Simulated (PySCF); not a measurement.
**C7H24OSi5: density, localisation and related maps**

Input file:

```
{"job": {"xc": "PBE0", "basis": "6-31G*", "kind": "nmr", "pop": true}, "charge": 0, "multiplicity": 1}
C      3.009595    -1.005930     2.080962
O      1.648500    -0.990626     1.810585
Si     0.872609    -1.813150     0.614795
Si     1.736604    -1.022266    -1.422729
C      0.844836    -1.912759    -2.852103
Si     1.064371     1.240660    -1.441740
C      2.269507     2.189840    -0.304694
Si    -1.067236     1.258105    -0.390149
C     -2.440279     1.290248    -1.727391
C     -1.333245     2.833622     0.672890
Si    -1.204148    -0.760762     0.896911
C     -1.710303    -0.452168     2.720549
C     -2.550560    -1.895010     0.144263
H      3.212011    -0.290839     2.879822
H      3.585536    -0.725764     1.193917
H      3.332147    -1.999083     2.404167
H      1.078424    -3.259458     0.878774
H      3.179760    -1.250185    -1.688846
H      1.060131    -2.975957    -2.870287
H      1.134059    -1.505164    -3.814588
H     -0.231415    -1.799464    -2.759873
H      1.159860     1.941786    -2.743679
H      1.995393     3.235004    -0.202490
H      2.265067     1.753353     0.689656
H      3.290605     2.154994    -0.672054
H     -2.386349     2.180984    -2.345812
H     -3.432389     1.257642    -1.287458
H     -2.349197     0.431498    -2.384914
H     -0.588498     2.887787     1.460919
H     -1.247255     3.739300     0.078534
H     -2.311252     2.845212     1.146579
H     -0.929985     0.104645     3.229819
H     -2.632555     0.117432     2.803038
H     -1.850271    -1.384984     3.260962
H     -2.642879    -2.837631     0.675335
H     -2.318522    -2.127244    -0.890572
H     -3.524591    -1.417246     0.157829
```

Launched as:

```sh
OMP_NUM_THREADS=1 python ens_run.py task.json out
```

Geometry: GFN2-xTB.

Level of theory: PBE0/6-31G*, SCF density, gas phase, non-relativistic (PySCF 2.14.0).

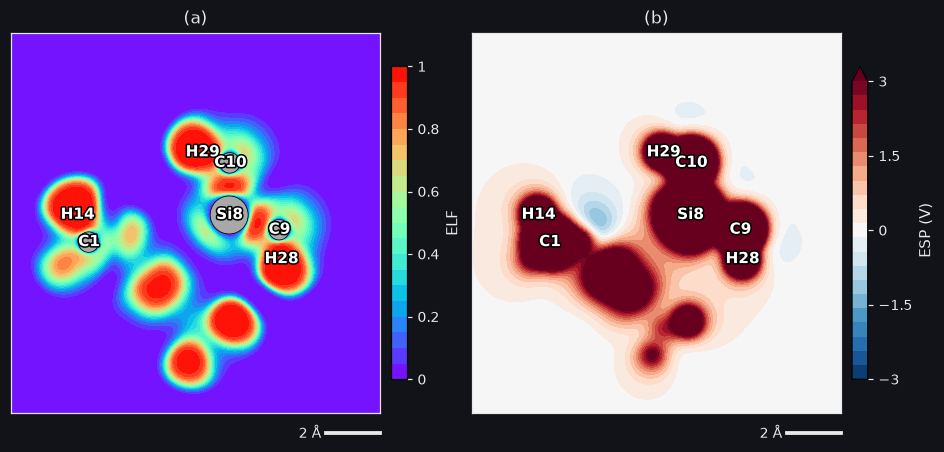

Figure 1. (a) ELF; (b) electrostatic potential on the plane of atoms C9, Si8 and C10. Grey discs cover the atomic cores in the ELF map.

Q: What do the fields say about this system?

A:
- The section cuts through C, Si and H sites.
- C–Si (1.92 Å): the ELF peaks at about 0.95 between the atoms; localised, covalent bonding.
- C–H (1.09 Å): the ELF climbs to about 1 towards the hydrogen, as it does in any bond to H (a covalent bond by its length).
- In this plane, outside the dense part of the molecule, the potential is most negative (−1.3 V) near O2, which lies off the plane.

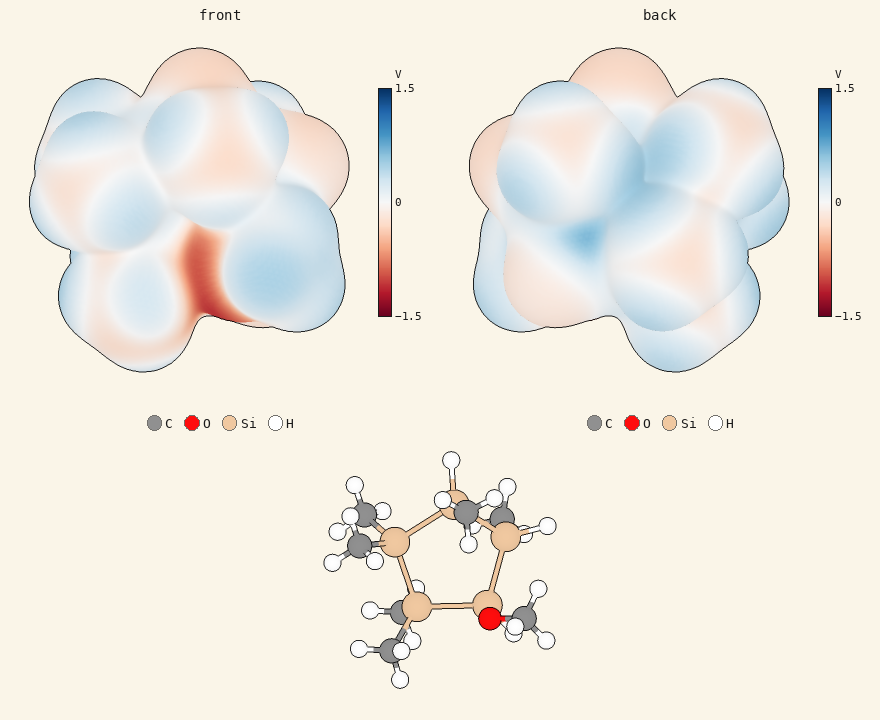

Figure 2. The electrostatic potential painted on the density surface at 0.001 e/bohr³, seen from the front and from behind; red is negative and blue positive. The bare structure is drawn below in the same view.

Q: Where is the surface potential most negative and most positive?

A: The most negative region (about −1.0 V, or −23 kcal/mol for a unit charge) lies over O2, the most positive (about +0.6 V, or +14 kcal/mol for a unit charge) over Si3, H21 and H36.

Q: How polar is the molecule by this calculation?

A: Its dipole moment is 0.60 D.

Run time: the PBE0/6-31G* NMR shielding run behind this (37 atoms in its input) needed 2.4 min of wall time on one thread of Arm Neoverse V1, with a peak memory of 1.5 GiB. The host was shared with other jobs.
